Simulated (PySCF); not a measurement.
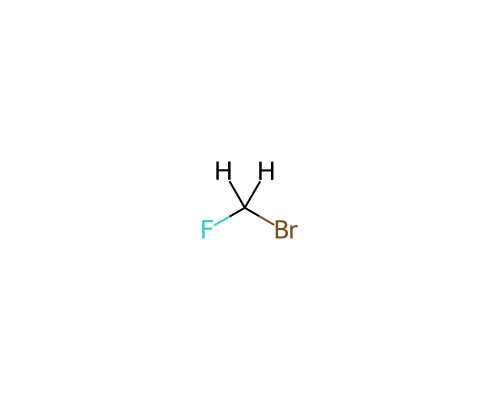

The geometry was computed by an optimisation with GFN2-xTB. No frequency run is at hand to confirm it as a minimum. Method: PBE0/def2-SVPD, gas phase (PySCF 2.14.0). Excitations: vertical, linear response.

What does the calculation give?

The species is CH2BrF (`FCBr`).
- dipole moment: 1.76 D
- HOMO energy (Kohn–Sham orbital): −8.36 eV
- LUMO energy (Kohn–Sham orbital): −0.54 eV
- HOMO–LUMO gap: 7.82 eV
- mean static polarisability: 37.4 bohr³
- lowest vertical singlet excitation: 6.17 eV
- its oscillator strength: 0.001
- brightest of the 8 lowest singlets: 8.61 eV
- its oscillator strength: 0.10

The geometry is semi-empirical. Around Br such bond lengths and angles can be off by a tenth of an ångström or more and by several degrees, and values that hang on the shape move with them.

The TDDFT PBE0/def2-SVPD run behind this (5 atoms in its input) took 3.9 s of wall time on one thread (processor not recorded).
